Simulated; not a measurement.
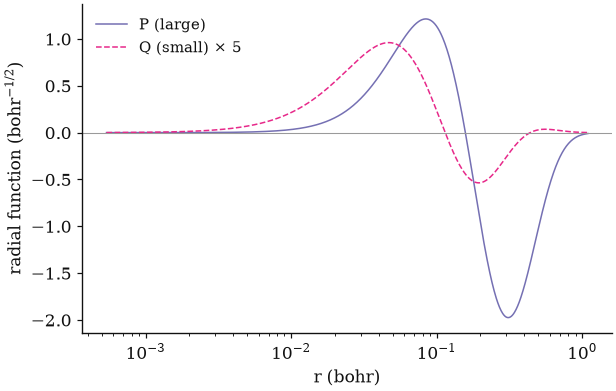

The neptunium ion Np³⁷⁺ in the configuration [Kr] 4d10 4f10 (4f5/2: 6, 4f7/2: 4). All numbers are computed, not measured: Dirac Kohn-Sham, PBE, spin-unpolarised, spherical densities, finite nucleus (the in-house radial solver).

The plot shows the large and small radial components of one occupied spinor.

**Which spinor (n, l, j) is it?**

It is 4d3/2. The spinor has κ = 2: the large component has l = 2 and 1 radial node (r = 0.157 bohr), the small one has l = 1. The small component carries 0.33 % of the norm; ⟨r⟩ = 0.329 bohr and the eigenvalue is −1986 eV. The nodes of P give n − l − 1 and its extent picks the shell; Q has as many nodes as P for κ < 0 and one more for κ > 0.

Run time: the run behind this needed 0.12 s on one thread (processor not recorded).
